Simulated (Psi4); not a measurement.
**C2H3F (SMILES C[C]F): UPBE0/def2-SVPD**

What is the vertical ionisation energy of C2H3F at UPBE0/def2-SVPD? 

The results are computed with Psi4 1.11.

2 further runs of the same task are left out: 2 set aside as unsound or not needed.

## 1. The molecule

The species is C2H3F (6 atoms), meant as a triplet with charge 0. As SMILES, `C[C]F`. The shape is that of a GFN2-xTB optimisation.

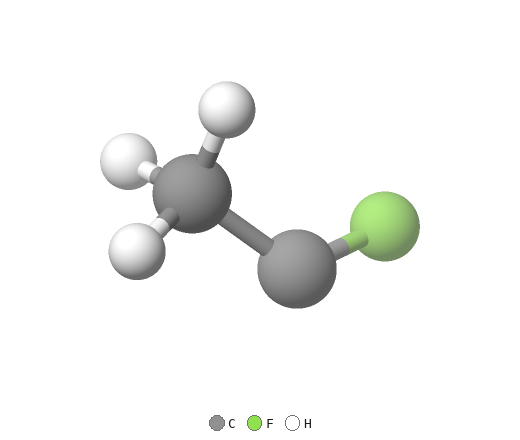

Viewed from a chosen angle; carbon grey, fluorine green, hydrogen white.

## 2. Energy and forces at UPBE0/def2-SVPD

Input file input.json:

```json
{
 "schema_name": "qcschema_input",
 "schema_version": 1,
 "molecule": {
  "schema_name": "qcschema_molecule",
  "schema_version": 2,
  "symbols": ["C", "C", "F", "H", "H", "H"],
  "geometry": [-0.62279704, 0.44427461, -0.39648344, 0.52761153, -1.69096473, 0.90172061, 2.91518601, -1.76836791, 1.71925393, -2.59032319, 0.00729434, -0.80228323, 0.33546418, 0.84809019, -2.19412321, -0.56514149, 2.1596735, 0.77193422],
  "molecular_charge": 0,
  "molecular_multiplicity": 3,
  "fix_symmetry": "c1",
  "fix_com": true,
  "fix_orientation": true
 },
 "driver": "gradient",
 "model": {
  "method": "pbe0",
  "basis": "def2-SVPD"
 },
 "keywords": {
  "reference": "uks",
  "puream": true,
  "e_convergence": 1e-09,
  "d_convergence": 1e-08,
  "scf_type": "pk",
  "dft_radial_points": 99,
  "dft_spherical_points": 590,
  "maxiter": 200,
  "scf_properties": ["WIBERG_LOWDIN_INDICES", "LOWDIN_CHARGES", "MAYER_INDICES"]
 }
}
```

Launch:

```bash
psi4 --qcschema input.json -n 1 --memory 1600MB
```

stdout:

```text
Psi4 1.11 release

gradient() will perform analytic gradient computation.

   => Loading Basis Set <=

    Name: DEF2-SVPD
    Role: ORBITAL
    Keyword: BASIS

         ---------------------------------------------------------
                                   SCF
                              UKS Reference
                        1 Threads,   1525 MiB Core
         ---------------------------------------------------------

  ==> Geometry <==

    Molecular point group: c1
    Full point group: C1

    Geometry (in Bohr), charge = 0, multiplicity = 3:

       Center              X                  Y                   Z               Mass
    ------------   -----------------  -----------------  -----------------  -----------------
         C           -0.622797040000     0.444274610000    -0.396483440000    12.000000000000
         C            0.527611530000    -1.690964730000     0.901720610000    12.000000000000
         F            2.915186010000    -1.768367910000     1.719253930000    18.998403162730
         H           -2.590323190000     0.007294340000    -0.802283230000     1.007825032230
         H            0.335464180000     0.848090190000    -2.194123210000     1.007825032230
         H           -0.565141490000     2.159673500000     0.771934220000     1.007825032230

  Running in c1 symmetry.

  Rotational constants: A =      2.31049  B =      0.18148  C =      0.17381 [cm^-1]
  Rotational constants: A =  69266.76255  B =   5440.58486  C =   5210.65326 [MHz]
  Nuclear repulsion =   64.916227636736593

  Charge       = 0
  Multiplicity = 3
  Electrons    = 24
  Nalpha       = 13
  Nbeta        = 11

  ==> Algorithm <==

  SCF Algorithm Type is PK.
  DIIS enabled.
  MOM disabled.
  Fractional occupation disabled.
  Guess Type is SAD.
  Energy threshold   = 1.00e-09
  Density threshold  = 1.00e-08
  Integral threshold = 1.00e-12

  ==> Primary Basis <==

  Basis Set: DEF2-SVPD
    Blend: DEF2-SVPD
    Number of shells: 37
    Number of basis functions: 87
    Number of Cartesian functions: 93
    Spherical Harmonics?: true
    Max angular momentum: 2

  ==> DFT Potential <==

   => LibXC <=

    Version 7.1.2

   => Composite Functional: PBE0 <=

    PBE0 Hyb-GGA Exchange-Correlation Functional

    Deriv               =              1
    GGA                 =           TRUE
    Meta                =          FALSE

    Exchange Hybrid     =           TRUE
    MP2 Hybrid          =          FALSE

   => Exchange Functionals <=

    0.7500   Perdew, Burke & Ernzerhof

   => Exact (HF) Exchange <=

    0.2500               HF

   => Correlation Functionals <=

    1.0000   Perdew, Burke & Ernzerhof

   => LibXC Density Thresholds  <==

    XC_HYB_GGA_XC_PBEH:  1.00E-15

   => Molecular Quadrature <=

    Radial Scheme          =       TREUTLER
    Pruning Scheme         =           NONE
    Nuclear Scheme         =       TREUTLER

    Blocking Scheme        =         OCTREE
    BS radius alpha        =              1
    Pruning alpha          =              1
    Radial Points          =             99
    Spherical Points       =            590
    Total Points           =         337263
    Total Blocks           =           2476
    Max Points             =            256
    Max Functions          =             87
    Weights Tolerance      =       1.00E-15

  ==> Integral Setup <==

  Using in-core PK algorithm.
   Calculation information:
      Number of atoms:                   6
      Number of AO shells:              37
      Number of primitives:             61
      Number of atomic orbitals:        93
      Number of basis functions:        87

      Integral cutoff                 1.00e-12
      Number of threads:                 1

  Performing in-core PK
  Using 14657412 doubles for integral storage.
  We computed 245715 shell quartets total.
  Whereas there are 247456 unique shell quartets.

  ==> DiskJK: Disk-Based J/K Matrices <==

    J tasked:                  Yes
    K tasked:                  Yes
    wK tasked:                  No
    Memory [MiB]:              437
    Schwarz Cutoff:          1E-12

  Cached 50.0% of DFT collocation blocks in 0.382 [GiB].

  Minimum eigenvalue in the overlap matrix is 3.5964798956E-04.
  Reciprocal condition number of the overlap matrix is 4.3898839687E-05.
    Using symmetric orthogonalization.

  ==> Pre-Iterations <==

  SCF Guess: Superposition of Atomic Densities via on-the-fly atomic UHF (no occupation information).

   -------------------------
    Irrep   Nso     Nmo
   -------------------------
     A         87      87
   -------------------------
    Total      87      87
   -------------------------

  ==> Iterations <==

                        Total Energy        Delta E     RMS |[F,P]|

   @UKS iter SAD:  -176.95924228057999   -1.76959e+02   0.00000e+00
   @UKS iter   1:  -177.26298842433513   -3.03746e-01   5.93329e-03 DIIS/ADIIS
   @UKS iter   2:  -177.26497161358296   -1.98319e-03   5.71199e-03 DIIS/ADIIS
   @UKS iter   3:  -177.40111026837877   -1.36139e-01   5.10649e-04 DIIS/ADIIS
   @UKS iter   4:  -177.40172690762205   -6.16639e-04   3.69374e-04 DIIS/ADIIS
   @UKS iter   5:  -177.40206623042934   -3.39323e-04   7.18299e-05 DIIS
   @UKS iter   6:  -177.40208915027685   -2.29198e-05   2.88568e-05 DIIS
   @UKS iter   7:  -177.40209343743334   -4.28716e-06   7.12946e-06 DIIS
   @UKS iter   8:  -177.40209378938314   -3.51950e-07   1.71492e-06 DIIS
   @UKS iter   9:  -177.40209381042285   -2.10397e-08   4.84315e-07 DIIS
   @UKS iter  10:  -177.40209381191713   -1.49427e-09   1.04316e-07 DIIS
   @UKS iter  11:  -177.40209381201203   -9.49001e-11   2.16208e-08 DIIS
   @UKS iter  12:  -177.40209381201751   -5.48539e-12   5.96890e-09 DIIS
  Energy and wave function converged.
[... 8 lines left out ...]
   @Spin Contamination Metric:   5.329852657E-03
   @S^2 Expected:                2.000000000E+00
   @S^2 Observed:                2.005329853E+00
   @S   Expected:                1.000000000E+00
   @S   Observed:                1.000000000E+00
[... 36 lines left out ...]
    Final Occupation by Irrep:
[... 6 lines left out ...]
  @UKS Final Energy:  -177.40209381201751
[... 3 lines left out ...]
    Nuclear Repulsion Energy =             64.9162276367365934
    One-Electron Energy =                -371.2898358503592817
    Two-Electron Energy =                 145.7606938967714143
    DFT Exchange-Correlation Energy =     -16.7891794951662483
    Empirical Dispersion Energy =           0.0000000000000000
    VV10 Nonlocal Energy =                  0.0000000000000000
    Total Energy =                       -177.4020938120175117
[... 23 lines left out ...]
 Dipole X            :        -23.2857523           22.8455605           -0.4401917
 Dipole Y            :         20.8058106          -20.3803939            0.4254167
 Dipole Z            :        -16.6068770           16.2802362           -0.3266408
[... 70 lines left out ...]
                 6

    1     0.44720147840621
    2     0.04644348208027
    3    -0.00157693237671
    4     0.04865100153711
    5     0.03292445935615
    6     0.00000000000000

  Atomic Valences:

 #  #
 Irrep: 1
      1:    3.945556006184009
      2:    2.347160695058189
      3:    0.910272538945123
      4:    1.191107856605637
      5:    1.124392805999296
      6:    1.126004034559357

  Wiberg Bond Indices using Orthogonal Lowdin Orbitals:

  Total Bond Index:
  Irrep: 1 Size: 6 x 6

                 1                   2                   3                   4                   5

    1     0.00000000000000     1.45782292831823     0.29990183047514     0.91209489990898     0.90251907406719
    2     1.45782292831823     0.00000000000000     2.06692462601661     0.20686583918145     0.20587077677819
    3     0.29990183047514     2.06692462601661     0.00000000000000     0.03005448261811     0.02929087920364
    4     0.91209489990898     0.20686583918145     0.03005448261811     0.00000000000000     0.14617788046835
    5     0.90251907406719     0.20587077677819     0.02929087920364     0.14617788046835     0.00000000000000
    6     0.90204735177742     0.20562296746378     0.03002889028106     0.14597829801610     0.14357369454987

                 6

    1     0.90204735177742
    2     0.20562296746378
    3     0.03002889028106
    4     0.14597829801610
    5     0.14357369454987
    6     0.00000000000000

  Alpha Contribution:
  Irrep: 1 Size: 6 x 6

                 1                   2                   3                   4                   5

    1     0.00000000000000     0.87167966873311     0.15301344036538     0.45277278367901     0.46561891842433
    2     0.87167966873311     0.00000000000000     1.11396472875207     0.10850344490213     0.10567751573553
    3     0.15301344036538     1.11396472875207     0.00000000000000     0.01587013118208     0.01382902698118
    4     0.45277278367901     0.10850344490213     0.01587013118208     0.00000000000000     0.07305714409580
    5     0.46561891842433     0.10567751573553     0.01382902698118     0.07305714409580     0.00000000000000
    6     0.46518417883549     0.10534783234742     0.01415499551893     0.07291802425255     0.07319399538372

                 6

    1     0.46518417883549
    2     0.10534783234742
    3     0.01415499551893
    4     0.07291802425255
    5     0.07319399538372
    6     0.00000000000000

  Beta Contribution:
  Irrep: 1 Size: 6 x 6

                 1                   2                   3                   4                   5

    1     0.00000000000000     0.58614325958512     0.14688839010976     0.45932211622997     0.43690015564285
    2     0.58614325958512     0.00000000000000     0.95295989726454     0.09836239427932     0.10019326104266
    3     0.14688839010976     0.95295989726454     0.00000000000000     0.01418435143603     0.01546185222247
    4     0.45932211622997     0.09836239427932     0.01418435143603     0.00000000000000     0.07312073637256
    5     0.43690015564285     0.10019326104266     0.01546185222247     0.07312073637256     0.00000000000000
    6     0.43686317294193     0.10027513511635     0.01587389476213     0.07306027376355     0.07037969916615

                 6

    1     0.43686317294193
    2     0.10027513511635
    3     0.01587389476213
    4     0.07306027376355
    5     0.07037969916615
    6     0.00000000000000

  Atomic Valences:

 #  #
 Irrep: 1
      1:    4.474386084546948
      2:    4.143107137758260
      3:    2.456200708594555
      4:    1.441171400192997
      5:    1.427432305067247
      6:    1.427251202088226

	total time  =         25 seconds =       0.42 minutes

         ------------------------------------------------------------
                                   SCF GRAD
         ------------------------------------------------------------

  ==> Geometry <==

    Molecular point group: c1
    Full point group: C1

    Geometry (in Bohr), charge = 0, multiplicity = 3:

       Center              X                  Y                   Z               Mass
    ------------   -----------------  -----------------  -----------------  -----------------
         C           -0.622797040000     0.444274610000    -0.396483440000    12.000000000000
         C            0.527611530000    -1.690964730000     0.901720610000    12.000000000000
         F            2.915186010000    -1.768367910000     1.719253930000    18.998403162730
         H           -2.590323190000     0.007294340000    -0.802283230000     1.007825032230
         H            0.335464180000     0.848090190000    -2.194123210000     1.007825032230
         H           -0.565141490000     2.159673500000     0.771934220000     1.007825032230

  Nuclear repulsion =   64.916227636736593

  ==> Basis Set <==

  Basis Set: DEF2-SVPD
    Blend: DEF2-SVPD
    Number of shells: 37
    Number of basis functions: 87
    Number of Cartesian functions: 93
    Spherical Harmonics?: true
    Max angular momentum: 2

  ==> DirectJKGrad: Integral-Direct SCF Gradients <==

    Gradient:                    1
    J tasked:                  Yes
    K tasked:                  Yes
    wK tasked:                  No
    Integrals threads:           1
    Schwarz Cutoff:          1E-12

  ==> DFT Potential <==

   => LibXC <=

    Version 7.1.2

   => Composite Functional: PBE0 <=

    PBE0 Hyb-GGA Exchange-Correlation Functional

    Deriv               =              1
    GGA                 =           TRUE
    Meta                =          FALSE

    Exchange Hybrid     =           TRUE
    MP2 Hybrid          =          FALSE

   => Exchange Functionals <=

    0.7500   Perdew, Burke & Ernzerhof

   => Exact (HF) Exchange <=

    0.2500               HF

   => Correlation Functionals <=

    1.0000   Perdew, Burke & Ernzerhof

   => LibXC Density Thresholds  <==

    XC_HYB_GGA_XC_PBEH:  1.00E-15

   => Molecular Quadrature <=

    Radial Scheme          =       TREUTLER
    Pruning Scheme         =           NONE
    Nuclear Scheme         =       TREUTLER

    Blocking Scheme        =         OCTREE
    BS radius alpha        =              1
    Pruning alpha          =              1
    Radial Points          =             99
    Spherical Points       =            590
    Total Points           =         337263
    Total Blocks           =           2476
    Max Points             =            256
    Max Functions          =             87
    Weights Tolerance      =       1.00E-15

  -Total Gradient:
     Atom            X                  Y                   Z
    ------   -----------------  -----------------  -----------------
       1       -0.004868554079    -0.003870391445     0.000404570885
       2       -0.013261914145     0.010951104197    -0.009328455068
       3        0.012493340850    -0.002613004353     0.005347815434
       4        0.006399138808     0.001604454215     0.001216416061
       5       -0.001429691866    -0.001607372676     0.004478663121
       6        0.000654706308    -0.004463471719    -0.002123819302

	total time  =          6 seconds =       0.10 minutes

    Psi4 run time: 0:00:30.54
```

The result, in JSON:

```text
{
 "driver": "gradient",
 "model": {
  "method": "pbe0",
  "basis": "def2-SVPD"
 },
 "success": true,
 "return_result": [-0.004868554079248327, -0.003870391444700916, 0.0004045708852825555, -0.013261914145016498, 0.010951104197371747, -0.009328455068003005, 0.012493340849996953, -0.0026130043527376363, 0.005347815433582426, 0.006399138807835603, 0.001604454215077225, 0.00121641606121764, -0.0014296918658501523, -0.0016073726761412915, 0.004478663121289417, 0.0006547063081436162, -0.004463471719127088, -0.002123819302372071],
 "properties": {
  "calcinfo_nbasis": 87,
  "calcinfo_nmo": 87,
  "calcinfo_nalpha": 13,
  "calcinfo_nbeta": 11,
  "calcinfo_natom": 6,
  "nuclear_repulsion_energy": 64.9162276367366,
  "return_energy": -177.4020938120175,
  "return_gradient": [-0.004868554079248327, -0.003870391444700916, 0.0004045708852825555, -0.013261914145016498, 0.010951104197371747, -0.009328455068003005, 0.012493340849996953, -0.0026130043527376363, 0.005347815433582426, 0.006399138807835603, 0.001604454215077225, 0.00121641606121764, -0.0014296918658501523, -0.0016073726761412915, 0.004478663121289417, 0.0006547063081436162, -0.004463471719127088, -0.002123819302372071],
  "scf_one_electron_energy": -371.2898358503593,
  "scf_two_electron_energy": 145.76069389677141,
  "scf_xc_energy": -16.78917949516625,
  "scf_dipole_moment": [-0.4401917473133672, 0.42541674836288124, -0.3266407977208132],
  "scf_total_energy": -177.4020938120175,
  "scf_total_gradient": [-0.004868554079248327, -0.003870391444700916, 0.0004045708852825555, -0.013261914145016498, 0.010951104197371747, -0.009328455068003005, 0.012493340849996953, -0.0026130043527376363, 0.005347815433582426, 0.006399138807835603, 0.001604454215077225, 0.00121641606121764, -0.0014296918658501523, -0.0016073726761412915, 0.004478663121289417, 0.0006547063081436162, -0.004463471719127088, -0.002123819302372071],
  "scf_iterations": 12
 }
}
```

Wall time 32 s (1 thread of Intel Xeon Platinum 8375C at 2.90GHz (Ice Lake), shared host); peak memory 0.72 GiB.

(Part 1 of 2 ends here.)
